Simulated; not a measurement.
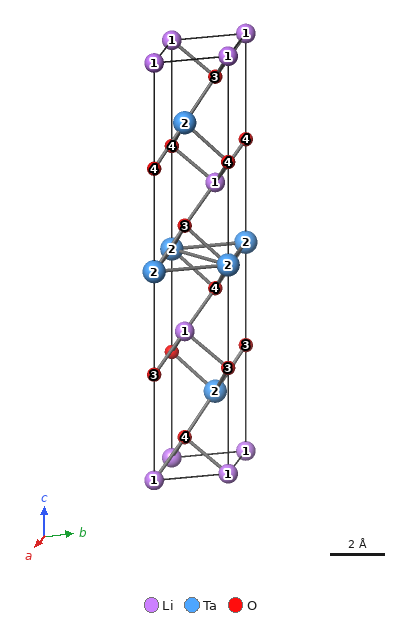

Figure 1. The structure as given in the input (ball-and-stick view of the cell 3 times as large as that of the calculation, set on its symmetry axes, seen slightly off an axis; atoms are numbered from 1 in the order of the input). Near neighbours in the crystal (not all of them lie inside the picture): Li has 6 O at 2.11 Å; Ta has 6 O at 2.18 Å and 6 Ta at 2.87 Å; O has 3 Li at 2.11 Å and 3 Ta at 2.18 Å.

Run report: LiTaO2, single-point calculation

System: LiTaO2 (R-3m, 4 atoms in the cell).
Method: DFT PBE+U, scalar-relativistic, plane waves, PAW, Ueff = 2 eV on Ta d, spin-polarised.

The structure was built on a prototype by a generator; it need not be a known phase. It belongs to a series of runs on one base structure; here: large parallel starting moments. Figures and captions count atoms from 1; the log counts them from 0 in places.

Input file:
```yaml
crystal:
  lattice:
    - [1.436087414, 0.8291254551, 5.4242758452]
    - [-1.436087414, 0.8291254551, 5.4242758452]
    - [0.0, -1.6582509101, 5.4242758452]
  atoms:
    - { symbol: Li, position: [0.0, 0.0, 0.0] }
    - { symbol: Ta, position: [0.5, 0.5, 0.5], spin: 2.5 }
    - { symbol: O, position: [0.2533569381, 0.2533569381, 0.2533569381] }
    - { symbol: O, position: [0.7466430619, 0.7466430619, 0.7466430619] }
basis:
  ecutwfc: 420
kpoints:
  mp_grid: { grid: [18, 18, 18] }
hamiltonian:
  xc: pbe
  hubbard: { sites: [{ species: Ta, l: d, u_eff: 2.0 }] }
scf:
  occupations: { method: gaussian, width: 0.05 }
output:
  forces: true
  stress: true
  eigenvalues: true
  populations: true
  write_density: true
  write_potential: true
  elf: true
  volumetric_format: npy
magnetization:
  spin_polarized: true
```

Machine: 1 thread of Intel Xeon @ 2.70GHz, 189 GiB of memory available, shared host.

Run as:
```bash
dft run input.yaml --threads 1 --pin off --max-ram 2560MiB --backend cpu --events-out ev --progress --plain --runs-dir out
```

What the program printed:
```
basis.fft_grid_basis auto: the FFT boxes are laid along the combinations [[1, -1, 0], [0, 1, 0], [0, -1, 1]] of the cell's own vectors, 2.872, 5.672 and 2.872 Å long. The dense box has 20×40×20 points. Along the cell's own vectors, as sized, it would have 40×40×40, 4.00 times as many. Of the 12 symmetry operations that the crystal satisfies within crystal.symmetry.tolerance (time reversal apart; of a slab, those that keep its plane) the dense box along the cell's own vectors carries 12, and the one as laid loses 8 of those. basis.fft_grid_basis: typed keeps the cell's own vectors: state it where this run's energies or levels are differenced outside the engine with another run's, or held beside a run that keeps those vectors. Those combinations have planes normal to reciprocal vector 3, as the cell's own vectors have. Each planar average written beside output.write_density, output.write_potential has a row for each plane of the box: 20. The volumetric files lie along those combinations, not along the cell's own vectors: a cube or XSF file states them, and fields.json those of NumPy files.
Li: projections on atomic orbitals take those of the free atom 1s2 2s1, of charge +0.00 (hamiltonian.pseudopotentials.projection_atoms); the dataset's partial waves leave at most 8.9e-11 of an orbital's norm unspanned inside its sphere
Ta: projections on atomic orbitals take those of the free atom [Kr 4d10 4f14] 5s2 5p6 5d3 6s2, of charge +0.00 (hamiltonian.pseudopotentials.projection_atoms); the dataset's partial waves leave at most 6.0e-5 of an orbital's norm unspanned inside its sphere
O: projections on atomic orbitals take those of the free atom [He] 2s2 2p4, of charge +0.00 (hamiltonian.pseudopotentials.projection_atoms); the dataset's partial waves leave at most 1.9e-8 of an orbital's norm unspanned inside its sphere
Engine: dft, x86_64-unknown-linux-gnu
Pseudopotentials: kind: paw
Pseudopotential: Li, paw, valence charge 3, recommended cutoff 420 eV (normal), Li.paw
Pseudopotential: Ta, paw, valence charge 13, recommended cutoff 420 eV (normal), Ta.paw
Pseudopotential: O, paw, valence charge 6, recommended cutoff 420 eV (normal), O.paw
Functional definition: PBE
  parameter kappa = 0.804
  parameter beta = 0.06672455060314922
  exchange = pbe_x(kappa = kappa, mu = beta*pi^2/3)
  correlation = pbe_c(beta = beta)
Crystal: 4 atoms, lattice volume = 38.752 Å³
Basis set: ecut = 420 eV, 775 PW (Γ), FFT grids on a1−a2, a2, −a2+a3, exchange–correlation on 40×80×40 points (8 copies of the dense FFT grid, shifted against one another)
Bands: 20, of which v1, the nominal top of the filled ones, is band 14 counted from 1 (13 counted from 0)
Symmetry: 12 space group operations
Space group: R-3m (ITA 166), of the structure as read, at distance tolerance 3.4e-5 Å
Magnetic group: BNS 166.97 (UNI 1327), of the structure as read, at distance tolerance 3.4e-5 Å
k-points: 580 of 5832
Non-local potential: Li, projectors of the file, l = 0: 3, l = 1: 2, l = 2: 1
Non-local potential: Ta, projectors of the file, l = 0: 3, l = 1: 2, l = 2: 2, l = 3: 1
Non-local potential: O, projectors of the file, l = 0: 2, l = 1: 2, l = 2: 1
PAW form: soft (Blöchl's): semilocal exchange-correlation on the pseudo side does not see the compensation charge
PAW one-centre angular grid: Li, 110 points (default); XC on 64 Gauss nodes
PAW one-centre angular grid: Ta, 590 points (default); XC on 64 Gauss nodes
PAW one-centre angular grid: O, 110 points (default); XC on 64 Gauss nodes
Initial density: superposition of atomic densities (chi_scale 0.1, normalization cell, long waves kept (reshape's long-wave potential 0.19 eV rms))
Starting moments: Σ|m| = 2.5 μB on 1 of 4 sites
Initial wavefunctions: pseudopotential atomic-orbital guess
Functional: x = pbe(κ = 0.804, μ = 0.2195149727645171), c = pbe(β = 0.06672455060314922)
SCF iter   1: F=—  HF=-11272.670213 eV  |F-HF|=—  |Δ(HF+E_count)|=         —  Δρ=8.64e-2 (↑5.27e-2 ↓8.64e-2)  dr2=3.24e0  dr2_m=1.34e0  M=0.937 μB ∫|m|=1.059 μB  β_m=0.30  ethr=3.10e-3  ⟨swp⟩=6.0  Hψ=113982  notcnv=0
preconditioner: auto → Kerker (q_TF=auto, 2.584 Å⁻¹)  [metal: Δε(μ)=0.004 eV  Ē_g=12.723 eV  σ=0.050 eV  W_gap=0.04  n_scr=10 (ndim 8)  ℏωp=25.3 eV  f_vac=0.000  D(μ)=0.90/eV (n_scr^D=2)]
spin=Collinear: Kerker preconditioning applied to the charge; magnetization (m = ρ↑ − ρ↓) channel mixes plain (no charge-response kernel on spin).
SCF iter   2: F=—  HF=-11272.787847 eV  |F-HF|=—  |Δ(HF+E_count)|=   1.18e-1  Δρ=6.08e-2 (↑3.79e-2 ↓6.08e-2)  dr2=1.31e0  dr2_m=7.55e-1  M=0.793 μB ∫|m|=0.883 μB  β_m=0.30  ethr=3.10e-3  ⟨swp⟩=2.0  Hψ=38033  notcnv=0  defer=1279
SCF iter   3: F=—  HF=-11272.878743 eV  |F-HF|=—  |Δ(HF+E_count)|=   9.09e-2  Δρ=4.04e-2 (↑3.24e-2 ↓4.04e-2)  dr2=3.83e-1  dr2_m=4.37e-1  M=0.673 μB ∫|m|=0.740 μB  β_m=0.30  ethr=3.10e-3  ⟨swp⟩=2.1  Hψ=28504  notcnv=0  defer=1279
SCF iter   4: F=—  HF=-11272.928685 eV  |F-HF|=—  |Δ(HF+E_count)|=   4.99e-2  Δρ=2.90e-2 (↑2.90e-2 ↓2.51e-2)  dr2=3.84e-2  dr2_m=2.52e-1  M=0.576 μB ∫|m|=0.629 μB  β_m=0.30  ethr=1.37e-3  ⟨swp⟩=2.9  Hψ=48729  notcnv=0  defer=1344
SCF iter   5: F=—  HF=-11273.015568 eV  |F-HF|=—  |Δ(HF+E_count)|=   8.69e-2  Δρ=2.21e-2 (↑2.21e-2 ↓1.92e-2)  dr2=2.41e-2  dr2_m=1.47e-1  M=0.500 μB ∫|m|=0.541 μB  β_m=0.30  ethr=1.37e-4  ⟨swp⟩=1.8  Hψ=24971  notcnv=0  defer=1348
SCF iter   6: F=—  HF=-11273.067582 eV  |F-HF|=—  |Δ(HF+E_count)|=   5.20e-2  Δρ=1.63e-2 (↑1.53e-2 ↓1.63e-2)  dr2=2.53e-3  dr2_m=8.78e-2  M=0.421 μB ∫|m|=0.457 μB  β_m=0.30  ethr=8.59e-5  ⟨swp⟩=2.1  Hψ=40857  notcnv=0  defer=1348
SCF iter   7: F=—  HF=-11273.105104 eV  |F-HF|=—  |Δ(HF+E_count)|=   3.75e-2  Δρ=1.28e-2 (↑1.28e-2 ↓1.28e-2)  dr2=9.36e-4  dr2_m=5.81e-2  M=0.333 μB ∫|m|=0.370 μB  β_m=0.30  ethr=9.04e-6  ⟨swp⟩=1.7  Hψ=25994  notcnv=0  defer=1348
SCF iter   8: F=—  HF=-11273.133083 eV  |F-HF|=—  |Δ(HF+E_count)|=   2.80e-2  Δρ=1.06e-2 (↑1.05e-2 ↓1.06e-2)  dr2=8.34e-5  dr2_m=3.95e-2  M=0.255 μB ∫|m|=0.295 μB  β_m=0.30  ethr=3.34e-6  ⟨swp⟩=2.1  Hψ=38442  notcnv=0  defer=1348
Mixer restart at iter 8: flushing history
spin-set hold released at iteration 8 (site moments contracting): the magnetisation degrees of freedom join the quasi-Newton model from the next iteration; the mixer history was flushed
SCF iter   9: F=—  HF=-11273.154251 eV  |F-HF|=—  |Δ(HF+E_count)|=   2.12e-2  Δρ=8.77e-3 (↑8.71e-3 ↓8.77e-3)  dr2=5.80e-5  dr2_m=2.71e-2  M=0.191 μB ∫|m|=0.235 μB  β_m=0.46  ethr=2.98e-7  ⟨swp⟩=2.0  Hψ=41202  notcnv=0  defer=1347
SCF iter  10: F=—  HF=-11273.201176 eV  |F-HF|=—  |Δ(HF+E_count)|=   4.69e-2  Δρ=2.25e-3 (↑2.07e-3 ↓2.25e-3)  dr2=8.05e-5  dr2_m=1.64e-3  M=0.039 μB ∫|m|=0.063 μB  β_m=0.65  ethr=2.07e-7  ⟨swp⟩=3.0  Hψ=58039  notcnv=0  defer=1351
SCF iter  11: F=—  HF=-11273.205118 eV  |F-HF|=—  |Δ(HF+E_count)|=   3.94e-3  Δρ=7.43e-4 (↑7.43e-4 ↓5.23e-4)  dr2=2.88e-5  dr2_m=1.37e-4  M=0.006 μB ∫|m|=0.015 μB  β_m=0.82  ethr=2.07e-7  ⟨swp⟩=2.1  Hψ=48300  notcnv=0  defer=1346
SCF iter  12: F=—  HF=-11273.205334 eV  |F-HF|=—  |Δ(HF+E_count)|=   2.15e-4  Δρ=3.66e-4 (↑1.42e-4 ↓3.66e-4)  dr2=5.76e-5  dr2_m=1.10e-5  M=0.002 μB ∫|m|=0.005 μB  β_m=0.80  ethr=1.03e-7  ⟨swp⟩=2.5  Hψ=41429  notcnv=0  defer=1346
SCF iter  13: F=—  HF=-11273.205344 eV  |F-HF|=—  |Δ(HF+E_count)|=   1.01e-5  Δρ=5.63e-5 (↑5.50e-5 ↓5.63e-5)  dr2=2.21e-7  dr2_m=1.05e-6  M=-0.000 μB ∫|m|=0.001 μB  β_m=0.90  ethr=1.03e-7  ⟨swp⟩=2.1  Hψ=31739  notcnv=0  defer=1346
iter 14 did not close the SCF: its close was put off for a magnetic moment that had not settled (scf_convergence_deferred on its scf_iter line)
SCF iter  14: F=-11273.205347 eV  HF=-11273.205346 eV  |F-HF|=1.59e-7  |Δ(HF+E_count)|=   2.74e-6  Δρ=1.60e-5 (↑1.60e-5 ↓1.60e-5)  dr2=5.01e-8  dr2_m=8.71e-8  M=-0.000 μB ∫|m|=0.000 μB  β_m=0.95  ethr=3.57e-10  ⟨swp⟩=13.8  Hψ=163604  notcnv=0
iter 15 did not close the SCF: its close was put off for a magnetic moment that had not settled (scf_convergence_deferred on its scf_iter line)
SCF iter  15: F=-11273.205347 eV  HF=-11273.205347 eV  |F-HF|=1.44e-9  |Δ(HF+E_count)|=   3.19e-7  Δρ=4.74e-6 (↑4.74e-6 ↓4.15e-6)  dr2=5.37e-9  dr2_m=6.58e-9  M=0.000 μB ∫|m|=0.000 μB  β_m=0.97  ethr=1.79e-10  ⟨swp⟩=6.3  Hψ=131784  notcnv=0
iter 16 did not close the SCF: its close was put off for a magnetic moment that had not settled (scf_convergence_deferred on its scf_iter line)
SCF iter  16: F=-11273.205347 eV  HF=-11273.205347 eV  |F-HF|=2.80e-10  |Δ(HF+E_count)|=   6.05e-9  Δρ=6.51e-7 (↑6.25e-7 ↓6.51e-7)  dr2=6.81e-10  dr2_m=1.02e-10  M=0.000 μB ∫|m|=0.000 μB  β_m=0.99  ethr=1.92e-11  ⟨swp⟩=5.1  Hψ=116063  notcnv=0
SCF iter  17: F=-11273.205347 eV  HF=-11273.205347 eV  |F-HF|=1.04e-10  |Δ(HF+E_count)|=  1.15e-10  Δρ=2.10e-7 (↑1.64e-7 ↓2.10e-7)  dr2=1.57e-10  dr2_m=3.63e-12  M=0.000 μB ∫|m|=0.000 μB  ethr=2.43e-12  ⟨swp⟩=4.1  Hψ=101611  notcnv=0
SCF 1 converged in 17 iterations: F = -11273.205347 eV  dr2 = 1.57e-10
  greatest PAW one-centre occupation: 1.000 electrons in one spin orbital (limit 2), on the Li atom at site 0 (counted from 0), in its partial waves of l = 0
```

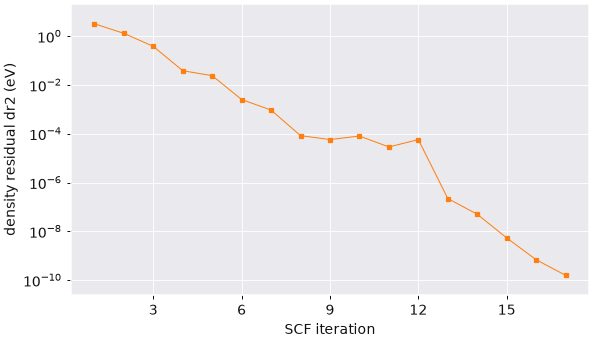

Figure 2. Convergence of the self-consistent field: density residual dr2 against the SCF iteration. The residual comes down, with one marked jump up, by a factor of about 2, at step 12.

```
an SCF from ferromagnetic starting moments (0.00, 3.00, 0.00, 0.00 Bohr magnetons, atom by atom) cannot be judged, so that it is not known whether that order lies lower: memory limit exceeded: the `scf loop` phase needs 3.03 GiB against the run's memory maximum of 2.50 GiB. To set out from that order, type those moments (crystal.atoms[].spin; where shells were raised to Hund's moment, beside crystal.symmetry.detect: false) under scf.lower_state_search: light
WARN: the starting moments were not kept: the SCF closed with an absolute magnetisation of 2.3e-6 μB, where they sum to 2.5 μB in size (1 site). That is at most 0.1 of that sum. Measured as dr2_m measures the in/out step, that magnetisation stands 1.5e-12 eV from none, at or under the dr2_threshold of 1.0e-7 eV: it is no larger than a step whose dr2_m would equal this threshold. The system may hold no moment; this SCF shows only that its start led to no more than that. To try another start: raise the starting moments (crystal.atoms[].spin, magnetization.per_species, magnetization.initial_magnetization, or on a non-collinear deck that types none of these the spinor_matrix: blocks that start its atoms; where the total moment is fixed, keep their sum and leave initial_magnetization as it is; typed ones take the place of any that the run laid by itself, positive ones on a crystal's lanthanoids without a Hubbard term where scf.initial_density.shell_occupations: [] is typed) or, if the notice of its spin-set hold's release reads "site moments contracting" or "site moments show no strong build", lengthen the hold (scf.mixing.spin_hold: { on: { confirm: 4 } }). Each may lead to a state that holds a moment. A second SCF, from the converged charge density, with the starting moments and any scf.initial_density.shell_occupations laid on it anew, would have followed, and was not run: the deck does not ask for one (magnetization.retry_lost_moments is false, the default). To let it run, set magnetization.retry_lost_moments: true and run the deck again, where that key's refused combinations let it; where memory then withholds it, that run's warning says so.
SCF converged after 17 iterations
Magnetization: 0.0000 μB (14.0000 up, 14.0000 down)
Absolute magnetization: 0.0000 μB (∫|ρ↑−ρ↓|, with the PAW one-centre terms)
Spin contamination: 0.0000 ħ² per cell (⟨S²⟩ above its minimum at these occupations)
Per-site moments (μB) at R_I (Å): [(-4.626417286213014e-9, 0.8695386097552634), (4.3123783163104273e-7, 0.8980626942535114), (-2.6199593139475393e-7, 0.8695386097552638), (-2.619959314555038e-7, 0.8695386097552634)]
Free energy (F): -11273.205347 eV
Harris-Foulkes:  -11273.205347 eV  (|F-HF|=1.04e-10)
Internal energy: -11273.204800 eV  (E = F + TS)
E sigma→0 (E₀):  -11273.205073 eV
Entropy (-TS):   -0.000546 eV (-0.137 meV/atom)
Fermi energy:    13.920949 eV
--- Per-component energies (eV) ---
  E_band       = -203.923512
  E_kinetic    = 742.594592
  E_local      = -1476.292643  (includes V_loc(G=0)·N_el)
  E_nonlocal   = 77.502075
  E_hartree    = 528.919165
  E_xc         = -378.750771
  E_vxc        = -408.901716  (∫ρ·V_xc dr)
  E_hubbard    = 2.245553  (on-site DFT+U / exact-exchange correction)
  E_vhub       = 0.896448  (the Hubbard potential's part of the band-sum identity)
  E_paw        = -8734.143178  (= ΣΔE_a)
  E_vpaw       = -197.565344  (= ΣTr[D̂ρ^β])
  E_aug_tail   = 0.004995  (compensation charges beyond the density's cutoff)
  E_ewald      = -2035.284587
  E_smearing   = -0.000546  (= −TS)
  E_closure    = 0.000000  (closes the sum)
  Σ components = -11273.205347   (vs F -11273.205347, Δ=0.00e0)
--- Forces (eV/Å), atoms counted from 1 ---
  atom   1  Li    -0.00000000     0.00000000    -0.00000000
  atom   2  Ta     0.00000000     0.00000000     0.00000000
  atom   3  O      0.00000000     0.00000000     0.05098101
  atom   4  O     -0.00000000    -0.00000000    -0.05098101
  max |Σ_I F_I| component: 3.45e-29 eV/Å
--- Stress (GPa, compression-positive) ---
        1.012044       0.000000       0.000000
        0.000000       1.012044      -0.000000
        0.000000      -0.000000       0.996465
  P = ⅓ Tr σ = 1.0069 GPa (10.069 kbar)
--- Band table (eV; the first three rows and the last of 1160) ---
  k-point 0 ↑: bands = ["-55.2162", "-31.8728", "-21.8950", "-21.2364", "-21.2364", "-6.7766", "-5.5091", "5.2909", "8.7969", "8.7969", "9.6435", "10.5137", "10.5137", "12.7901", "14.5387", "14.5387", "16.5691", "18.4009", "18.4009", "19.6951"]
  k-point 1 ↑: bands = ["-55.2134", "-31.8719", "-21.8863", "-21.2769", "-21.2448", "-6.7332", "-5.5114", "5.3746", "8.6079", "8.8165", "9.7387", "10.3095", "10.4616", "12.8434", "14.4427", "14.6257", "16.7387", "18.2294", "18.4315", "20.1011"]
  k-point 2 ↑: bands = ["-55.2051", "-31.8694", "-21.8614", "-21.3921", "-21.2690", "-6.6095", "-5.5188", "5.6114", "8.2422", "8.8610", "9.7588", "9.8452", "10.3289", "12.9743", "14.2242", "14.8795", "17.1530", "18.0829", "18.5176", "20.9375"]
  k-point 579 ↓: bands = ["-55.2164", "-31.8734", "-21.8947", "-21.2364", "-21.2364", "-6.6184", "-5.7158", "6.0305", "8.1923", "8.8409", "8.8409", "10.4421", "10.4421", "13.5021", "14.5849", "14.5849", "16.9118", "18.3274", "18.3274", "19.9184"]
Occupation matrices written to [file]
--- Löwdin populations: 4 sites ---
  site symbol       q [e]    m [muB]
     0     Li      2.2829     0.0000
     1     Ta     11.9776     0.0000
     2      O      6.7957    -0.0000
     3      O      6.7957    -0.0000
  spilling = 0.005290 (of n_electrons = 28.000000)
```

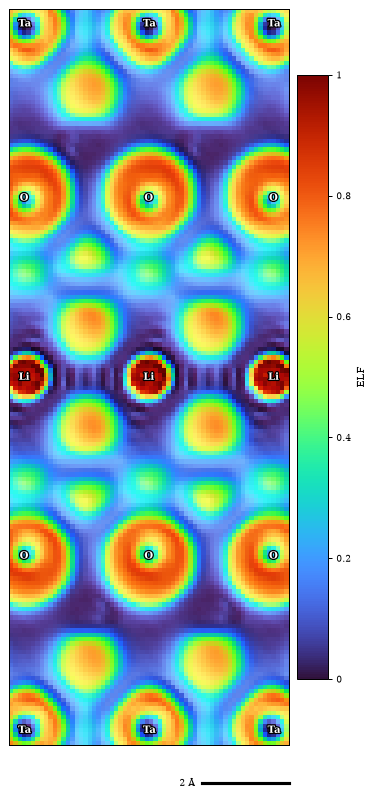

Figure 3. ELF on the (100) plane of the conventional cell. The section cuts through Li, Ta and O sites. Ta–Ta (2.87 Å): the ELF is about 0.25 at the midpoint (no shared electron pair). The strong features right at Li and Ta lie inside the PAW spheres (semicore, d or f shells) and say nothing about bonding. In a PAW calculation such maps are meaningful between the atoms, not at the nuclei.

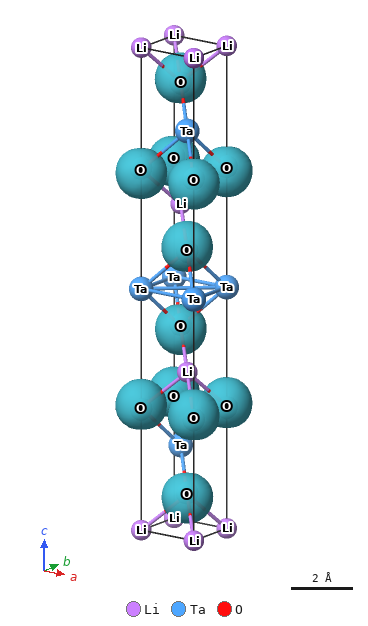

Figure 4. Isosurface of the ELF at 0.7 (cyan), seen slightly off an axis. Core shells and regions of very low density are left out. Sticks mark near contacts. The outline is the cell set on symmetry axes. Profiles from the grid: Li–O (2.11 Å): the ELF is about 0.45 at the midpoint (no shared pair; the contact is polar). Ta–O (2.18 Å): the ELF is about 0.15 at the midpoint; a polar contact without a shared pair, in a metal.

Results in brief:

```tsv
quantity	value
outcome	converged
space group (tolerance 0.01 Å)	R-3m (166)
electrons treated	28
free energy	−11273.2053 eV
Fermi energy	13.921 eV
gap on the k-point mesh	none (metallic)
net moment of the cell	0.00 μB
integrated absolute moment	0.00 μB
pressure	1.01 GPa
largest force (length of the vector)	0.051 eV/Å
wall time	2.4 min
peak memory	1.5 GiB
```

Notes:

The electronic state found may not be the lowest one. The program warns: some starting moments were not kept. Spin–orbit coupling is left out, which matters for Ta.
